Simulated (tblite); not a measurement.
**C4H12AlN: geometry relaxation**

C4H12AlN, computed with GFN2-xTB geometry optimisation, gas phase (tblite 0.8.0).

It belongs to a series of runs on one base structure; here: constitutional isomer.

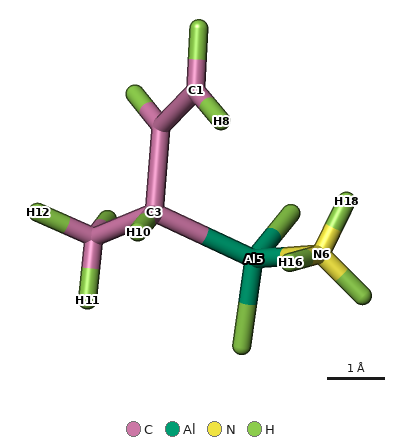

**Figure 1.** The starting structure (stick view, seen at a tilt; atoms are numbered from 1 in the order of the input). Sticks mark near contacts. Bond lengths as drawn: Al–C 2.00 Å, Al–H 1.60 to 1.61 Å, Al–N 1.91 Å, C–C 1.34 to 1.53 Å, C–H 1.08 to 1.12 Å and H–N 1.04 to 1.06 Å.

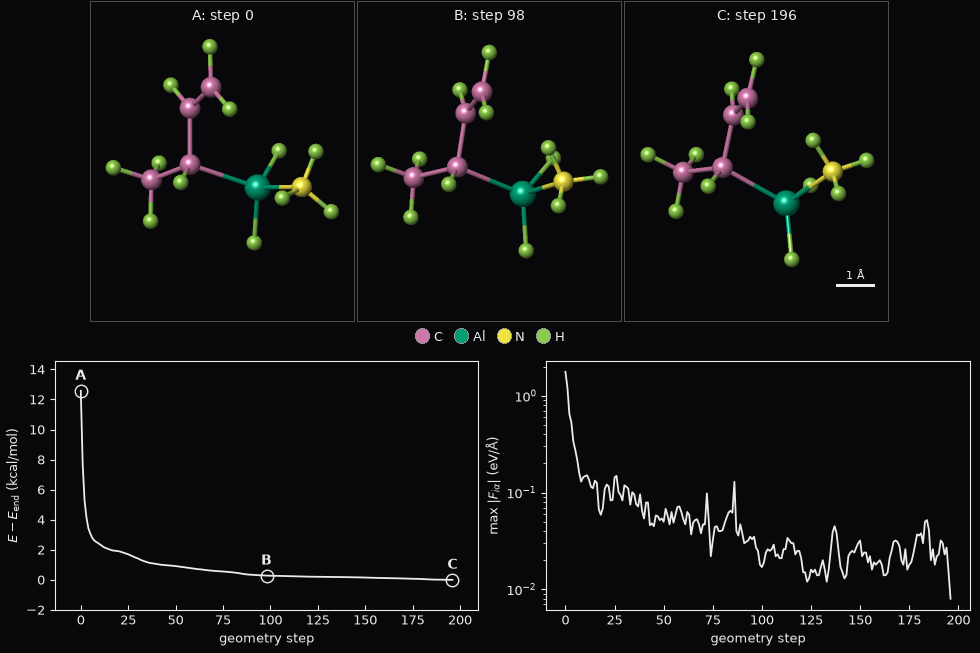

**Figure 2.** Frames of the relaxation (ball-and-stick view, seen at a tilt) above the curves, on which the letters mark them (steps are counted from 0).

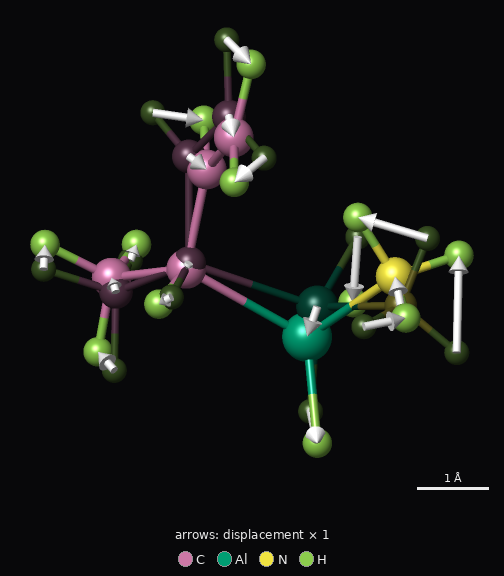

**Figure 3.** Start (faint) and end (solid) with the displacements as white arrows, at true length (ball-and-stick view, seen at a tilt). The two geometries are laid on each other by the best rigid fit. The atom that moves furthest after the best rigid fit is H17 (1.43 Å). Largest moves by element: H 1.43 Å, N 0.46 Å, Al 0.46 Å, C 0.39 Å. Among the contacts that change: Al5–N6 1.906 → 2.052 Å, C3–Al5 2.004 → 2.057 Å, Al5–H15 1.605 → 1.558 Å, C2–C3 1.523 → 1.477 Å. Among the angles that change: C3–Al5–N6 109.7° → 96.4°, N6–Al5–H14 109.4° → 100.9°, H14–Al5–H15 109.5° → 117.5°. Over 196 geometry steps the energy falls by 12.6 kcal/mol. Largest force component: 1.8 eV/Å at the start, 0.008 eV/Å at the end. (Atoms are counted from 1 in the order of the input.)

The input and output of the run follow.

**Input file**
```
{"job": {"kind": "relax", "xc": "GFN2-xTB", "basis": "xTB"}, "charge": 0, "multiplicity": 1}
C     -1.094700     1.660200     1.044400
C     -1.412900     0.465100     0.537200
C     -0.366100    -0.636100     0.436500
C     -1.046200    -1.985000     0.227400
Al     0.878500    -0.258400    -1.087700
N      2.106800     1.111200    -0.590200
H     -1.868800     2.430100     1.124000
H     -0.088300     1.897100     1.379100
H     -2.429800     0.264500     0.248000
H      0.221000    -0.674500     1.372600
H     -0.281300    -2.796800     0.190900
H     -1.726800    -2.212500     1.091100
H     -1.642800    -2.006900    -0.694700
H      1.688300    -1.586500    -1.465500
H      0.035100     0.236600    -2.360400
H      2.371100     1.000900     0.429500
H      2.974700     1.052200    -1.170600
H      1.673400     2.045100    -0.723300
```

The first line tells a small driver script what to run in tblite; the rest is the geometry in Å.

Launched with:
```bash
OMP_NUM_THREADS=1 python <driver script> task.json out
```

**Log**
```
step      E/eV     max force
  0    -506.52768    2.661
  1    -506.74003    1.848
  2    -506.84584    0.955
  3    -506.89363    0.710
  4    -506.92454    0.438
  5    -506.93945    0.349
  6    -506.95159    0.235
  7    -506.95896    0.222
  8    -506.96356    0.158
  9    -506.96675    0.148
 10    -506.97077    0.156
 11    -506.97493    0.188
 12    -506.97849    0.179
 13    -506.98111    0.140
 14    -506.98329    0.134
 15    -506.98537    0.160
 16    -506.98733    0.157
 17    -506.98867    0.078
 18    -506.98936    0.063
 19    -506.98990    0.089
 20    -506.99075    0.146
 21    -506.99211    0.174
 22    -506.99388    0.143
 23    -506.99568    0.109
 24    -506.99744    0.108
 25    -506.99951    0.165
 26    -507.00210    0.188
 27    -507.00476    0.130
 28    -507.00700    0.105
 29    -507.00902    0.101
 30    -507.01133    0.133
 31    -507.01403    0.137
 32    -507.01663    0.125
 33    -507.01874    0.083
 34    -507.02055    0.126
 35    -507.02236    0.117
 36    -507.02398    0.106
 37    -507.02507    0.084
 38    -507.02573    0.139
 39    -507.02665    0.096
 40    -507.02769    0.073
 41    -507.02850    0.100
 42    -507.02951    0.096
 43    -507.03018    0.066
 44    -507.03065    0.050
 45    -507.03102    0.046
 46    -507.03145    0.069
 47    -507.03193    0.066
 48    -507.03242    0.054
 49    -507.03294    0.057
 50    -507.03358    0.061
 51    -507.03442    0.086
 52    -507.03539    0.074
 53    -507.03611    0.072
 54    -507.03664    0.072
 55    -507.03716    0.068
 56    -507.03814    0.071
 57    -507.03870    0.084
 58    -507.03956    0.081
 59    -507.04024    0.068
 60    -507.04115    0.060
 61    -507.04206    0.061
 62    -507.04251    0.090
 63    -507.04309    0.082
 64    -507.04347    0.049
 65    -507.04449    0.057
 66    -507.04491    0.061
 67    -507.04565    0.054
 68    -507.04613    0.056
 69    -507.04677    0.054
 70    -507.04742    0.057
 71    -507.04786    0.055
 72    -507.04813    0.115
 73    -507.04852    0.053
 74    -507.04885    0.027
 75    -507.04920    0.039
 76    -507.04958    0.052
 77    -507.05001    0.049
 78    -507.05049    0.047
 79    -507.05103    0.048
 80    -507.05162    0.048
 81    -507.05225    0.059
 82    -507.05298    0.074
 83    -507.05387    0.092
 84    -507.05482    0.093
 85    -507.05574    0.075
 86    -507.05647    0.145
 87    -507.05728    0.057
 88    -507.05781    0.050
 89    -507.05828    0.047
 90    -507.05852    0.043
 91    -507.05898    0.035
 92    -507.05937    0.039
 93    -507.05973    0.040
 94    -507.06000    0.039
 95    -507.06027    0.039
 96    -507.06060    0.041
 97    -507.06093    0.031
 98    -507.06116    0.026
 99    -507.06127    0.023
100    -507.06133    0.019
101    -507.06141    0.020
102    -507.06155    0.027
103    -507.06169    0.030
104    -507.06183    0.031
105    -507.06199    0.032
106    -507.06220    0.036
107    -507.06243    0.027
108    -507.06262    0.024
109    -507.06273    0.022
110    -507.06282    0.023
111    -507.06291    0.029
112    -507.06303    0.030
113    -507.06318    0.038
114    -507.06334    0.038
115    -507.06350    0.031
116    -507.06365    0.032
117    -507.06378    0.028
118    -507.06390    0.027
119    -507.06402    0.025
120    -507.06414    0.023
121    -507.06423    0.019
122    -507.06428    0.016
123    -507.06432    0.014
124    -507.06437    0.014
125    -507.06442    0.016
126    -507.06449    0.020
127    -507.06455    0.020
128    -507.06461    0.019
129    -507.06468    0.019
130    -507.06474    0.017
131    -507.06478    0.020
132    -507.06481    0.016
133    -507.06485    0.015
134    -507.06490    0.020
135    -507.06496    0.026
136    -507.06504    0.039
137    -507.06515    0.046
138    -507.06530    0.039
139    -507.06543    0.026
140    -507.06551    0.020
141    -507.06556    0.016
142    -507.06561    0.015
143    -507.06568    0.020
144    -507.06576    0.031
145    -507.06584    0.034
146    -507.06593    0.032
147    -507.06606    0.027
148    -507.06623    0.033
149    -507.06646    0.041
150    -507.06667    0.044
151    -507.06684    0.030
152    -507.06701    0.030
153    -507.06723    0.029
154    -507.06746    0.025
155    -507.06762    0.031
156    -507.06770    0.020
157    -507.06779    0.025
158    -507.06789    0.029
159    -507.06802    0.026
160    -507.06815    0.024
161    -507.06824    0.021
162    -507.06831    0.022
163    -507.06839    0.017
164    -507.06848    0.019
165    -507.06857    0.027
166    -507.06869    0.030
167    -507.06883    0.037
168    -507.06902    0.048
169    -507.06925    0.046
170    -507.06951    0.032
171    -507.06971    0.026
172    -507.06982    0.023
173    -507.06992    0.034
174    -507.06999    0.019
175    -507.07007    0.018
176    -507.07018    0.024
177    -507.07030    0.026
178    -507.07052    0.034
179    -507.07081    0.048
180    -507.07113    0.044
181    -507.07146    0.044
182    -507.07181    0.035
183    -507.07204    0.060
184    -507.07222    0.057
185    -507.07238    0.043
186    -507.07255    0.025
187    -507.07262    0.031
188    -507.07270    0.020
189    -507.07276    0.024
190    -507.07282    0.025
191    -507.07293    0.034
192    -507.07306    0.033
193    -507.07316    0.029
194    -507.07320    0.034
195    -507.07325    0.016
196    -507.07327    0.009
```

**Trajectory as extended XYZ (Å, eV, eV/Å), 6 of the 197 frames kept, from step=0 to step=196**
```
18
Properties=species:S:1:pos:R:3:forces:R:3 step=0 energy=-506.52768
C    -1.0947    1.6602    1.0444   -0.7820   0.0330  -0.3120
C    -1.4129    0.4651    0.5372    1.5130  -0.1190   0.8010
C    -0.3661   -0.6361    0.4365   -0.8470   0.7090  -0.0220
C    -1.0462   -1.9850    0.2274   -0.0430  -0.7400   0.7060
Al    0.8785   -0.2584   -1.0877   -1.4120  -1.7710  -1.3970
N     2.1068    1.1112   -0.5902    1.2730   0.8860   0.7560
H    -1.8688    2.4301    1.1240    0.5730  -0.1740   0.0490
H    -0.0883    1.8971    1.3791   -0.2720   0.0040  -0.0110
H    -2.4298    0.2645    0.2480    0.0380  -0.1320  -0.1850
H     0.2210   -0.6745    1.3726   -0.3450   0.0030   0.1680
H    -0.2813   -2.7968    0.1909   -0.5670   0.5350  -0.1330
H    -1.7268   -2.2125    1.0911    0.4350   0.0660  -0.6920
H    -1.6428   -2.0069   -0.6947    0.3230   0.0170   0.2870
H     1.6883   -1.5865   -1.4655    0.2490   0.4680   0.2200
H     0.0351    0.2366   -2.3604    0.4450   0.3140   0.2690
H     2.3711    1.0009    0.4295   -0.1960   0.2420  -1.2000
H     2.9747    1.0522   -1.1706   -0.7020   0.1590   0.5660
H     1.6734    2.0451   -0.7233    0.3160  -0.5000   0.1310
18
Properties=species:S:1:pos:R:3:forces:R:3 step=39 energy=-507.02665
C    -1.1063    1.6480    1.0996    0.0120   0.0000  -0.0120
C    -1.3191    0.4954    0.4733    0.0010  -0.0020  -0.0120
C    -0.3799   -0.6464    0.4107    0.0650   0.0350  -0.0620
C    -1.0972   -2.0019    0.3397    0.0040   0.0240  -0.0180
Al    0.8278   -0.4417   -1.2279    0.0040  -0.0180   0.0230
N     2.0547    1.0730   -0.5576   -0.0080   0.0010  -0.0130
H    -1.8211    2.4537    1.0773    0.0340   0.0070  -0.0120
H    -0.2109    1.8192    1.6793   -0.0080   0.0080   0.0400
H    -2.2340    0.3754   -0.0935   -0.0470  -0.0160   0.0000
H     0.2475   -0.6337    1.3195   -0.0430  -0.0270   0.0260
H    -0.3725   -2.7986    0.1547   -0.0100   0.0150   0.0390
H    -1.6421   -2.2291    1.2583    0.0330  -0.0070  -0.0010
H    -1.8074   -2.0093   -0.4866   -0.0240  -0.0050  -0.0130
H     1.7984   -1.6234   -1.5066    0.0200  -0.0080  -0.0040
H     0.3564    0.3922   -2.4706   -0.0160  -0.0090   0.0190
H     2.5028    1.0361    0.3562   -0.0200  -0.0240  -0.0510
H     2.7705    1.2231   -1.2650   -0.0130   0.0380   0.0270
H     1.4235    1.8743   -0.5725    0.0160  -0.0100   0.0240
18
Properties=species:S:1:pos:R:3:forces:R:3 step=78 energy=-507.05049
C    -1.0209    1.6610    1.0678    0.0000  -0.0020  -0.0020
C    -1.2215    0.5266    0.4015    0.0180   0.0110  -0.0170
C    -0.3304   -0.6544    0.4003    0.0130  -0.0030   0.0160
C    -1.1059   -1.9771    0.3539   -0.0200  -0.0060  -0.0200
Al    0.8611   -0.5067   -1.2598   -0.0130   0.0040  -0.0180
N     1.9405    1.0876   -0.5497    0.0320   0.0120  -0.0060
H    -1.6861    2.5031    0.9737    0.0060   0.0080   0.0110
H    -0.2098    1.7785    1.7731    0.0230  -0.0100  -0.0210
H    -2.0800    0.4621   -0.2573   -0.0080  -0.0150  -0.0010
H     0.2677   -0.6436    1.3269    0.0090  -0.0070   0.0400
H    -0.4162   -2.8085    0.1938   -0.0090  -0.0030   0.0210
H    -1.6642   -2.1616    1.2740    0.0090   0.0060  -0.0020
H    -1.8106   -1.9683   -0.4764   -0.0280  -0.0260  -0.0270
H     1.9231   -1.6202   -1.4926   -0.0090   0.0180   0.0240
H     0.2691    0.1892   -2.5262    0.0090   0.0130   0.0080
H     2.5699    0.8293    0.2072   -0.0190   0.0180   0.0260
H     2.4785    1.5923   -1.2486   -0.0120   0.0220  -0.0310
H     1.2270    1.7171   -0.1735    0.0000  -0.0400  -0.0010
18
Properties=species:S:1:pos:R:3:forces:R:3 step=118 energy=-507.06390
C    -0.8825    1.6462    1.0168   -0.0070   0.0040   0.0100
C    -1.1553    0.5012    0.3906    0.0110   0.0130  -0.0150
C    -0.3239   -0.7188    0.4239   -0.0080  -0.0030   0.0030
C    -1.1603   -2.0022    0.3455    0.0010   0.0000  -0.0020
Al    0.8919   -0.5163   -1.2217   -0.0090  -0.0010   0.0250
N     1.8745    1.1429   -0.5339    0.0070   0.0060   0.0030
H    -1.4974    2.5230    0.9023   -0.0050   0.0120   0.0110
H    -0.0731    1.7260    1.7303   -0.0040   0.0090   0.0010
H    -2.0179    0.4614   -0.2649   -0.0020   0.0070   0.0020
H     0.2447   -0.7360    1.3686    0.0070  -0.0090  -0.0090
H    -0.5023   -2.8686    0.2676   -0.0230  -0.0110  -0.0010
H    -1.7961   -2.1289    1.2247    0.0150   0.0000  -0.0060
H    -1.8001   -1.9877   -0.5373    0.0150  -0.0060  -0.0010
H     1.9851   -1.5892   -1.4522    0.0190  -0.0120  -0.0030
H     0.2696    0.1759   -2.4768   -0.0120  -0.0020  -0.0080
H     2.5778    1.0046    0.1884   -0.0020   0.0050  -0.0050
H     2.2743    1.7234   -1.2666   -0.0030  -0.0030   0.0070
H     1.0825    1.6495   -0.1172   -0.0020  -0.0090  -0.0120
18
Properties=species:S:1:pos:R:3:forces:R:3 step=157 energy=-507.06779
C    -0.8231    1.6311    1.1087   -0.0030   0.0070   0.0050
C    -1.1050    0.5174    0.4315   -0.0130  -0.0020   0.0060
C    -0.3068   -0.7260    0.4339   -0.0020   0.0040   0.0060
C    -1.1902   -1.9732    0.2903   -0.0030  -0.0020   0.0040
Al    0.9449   -0.5791   -1.1876   -0.0050  -0.0030   0.0070
N     1.7963    1.1920   -0.6058    0.0000   0.0120  -0.0050
H    -1.4222    2.5223    1.0219   -0.0040   0.0090  -0.0030
H    -0.0234    1.6703    1.8350    0.0190  -0.0030   0.0040
H    -1.9578    0.5224   -0.2374   -0.0070   0.0010  -0.0110
H     0.2388   -0.7987    1.3888    0.0000   0.0080   0.0030
H    -0.5716   -2.8710    0.2816    0.0010  -0.0020  -0.0160
H    -1.9068   -2.0586    1.1097   -0.0050  -0.0090   0.0040
H    -1.7451   -1.9414   -0.6481    0.0000  -0.0030   0.0030
H     2.1297   -1.5749   -1.2923    0.0140   0.0110   0.0020
H     0.2882   -0.0802   -2.5131    0.0050   0.0030  -0.0060
H     2.5020    1.1161    0.1238    0.0020   0.0000  -0.0140
H     2.1685    1.7736   -1.3525   -0.0130  -0.0140   0.0160
H     0.9747    1.6643   -0.2001    0.0140  -0.0150  -0.0050
18
Properties=species:S:1:pos:R:3:forces:R:3 step=196 energy=-507.07327
C    -0.7226    1.6025    1.2301   -0.0010   0.0030   0.0000
C    -1.0803    0.5384    0.5085   -0.0010  -0.0010   0.0020
C    -0.3390   -0.7365    0.4301    0.0010   0.0000   0.0020
C    -1.2731   -1.9307    0.1813   -0.0010   0.0020  -0.0020
Al    1.0591   -0.6629   -1.0775   -0.0010   0.0000   0.0030
N     1.6721    1.2633   -0.7255    0.0040   0.0070   0.0010
H    -1.2798    2.5248    1.2067    0.0010   0.0060   0.0030
H     0.1019    1.5643    1.9282    0.0020   0.0000  -0.0010
H    -1.9493    0.6191   -0.1348    0.0040  -0.0050  -0.0050
H     0.1803   -0.8988    1.3900    0.0050  -0.0020   0.0010
H    -0.6952   -2.8546    0.1310    0.0010   0.0060   0.0000
H    -2.0187   -2.0354    0.9721    0.0010  -0.0050  -0.0020
H    -1.7951   -1.8146   -0.7688   -0.0010  -0.0010  -0.0010
H     2.3915   -1.4399   -0.8609   -0.0080   0.0010   0.0040
H     0.5223   -0.5461   -2.5355   -0.0020  -0.0010  -0.0030
H     2.5168    1.3152   -0.1604   -0.0020   0.0020  -0.0050
H     1.8074    1.8392   -1.5523    0.0020  -0.0060   0.0040
H     0.8930    1.6591   -0.1739   -0.0040  -0.0070   0.0000
```

**Key numbers**

| quantity | value |
| --- | --- |
| outcome | converged |
| total energy | −507.0733 eV |
| hardware | 1 CPU thread, shared host |
| wall time | 2.2 s |
| peak memory | 0.18 GiB |

Hardware: one thread of Arm Neoverse N1. The machine was shared with other jobs.
